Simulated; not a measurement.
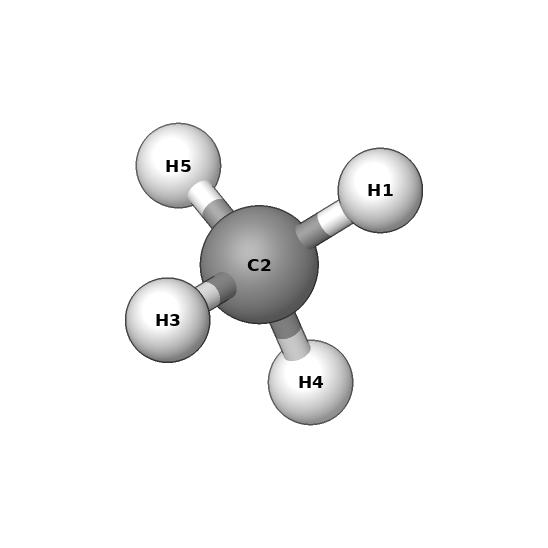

Computed geometry: PBE0-D4/def2-TZVP optimisation.

Give these bond angles: H1–C2–H3.

| angle | degrees |
| --- | --- |
| H1–C2–H3 | 109.5 |

The PBE0-D4/def2-TZVP relaxation behind this (5 atoms in its input) took 0.46 s on 8 threads of Arm Neoverse V1. The host was shared, so the time is rough. The program was a development build.
